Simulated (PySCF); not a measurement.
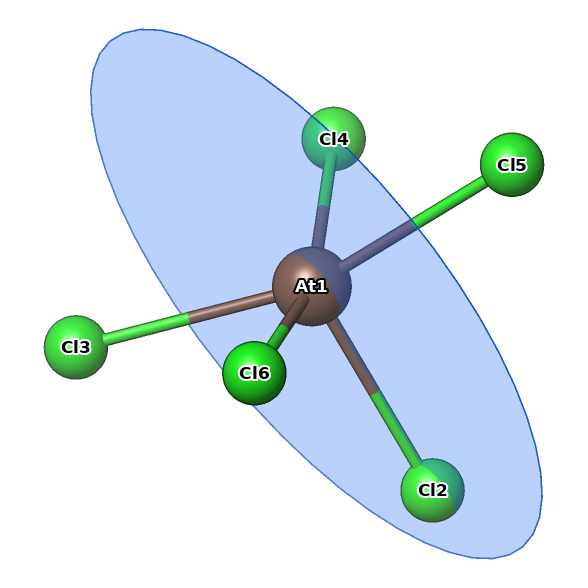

A disc through the centre of mass is drawn in. Atoms fade into the background with distance from the viewer. Computed geometry: B3LYP/def2-SVP with core potentials optimisation.

Is the plane of the disc a mirror plane of the structure?

Yes. The reflection leaves At1, Cl2 in place and moves Cl3 ↔ Cl4; Cl5 ↔ Cl6. The point group is C4v.

Its softest mode lies under 30 cm⁻¹, so another, bent or twisted shape can't be ruled out.

Run time: the calculation behind this (6 atoms in its input) took 44 s (wall time) on 4 threads (processor not recorded).
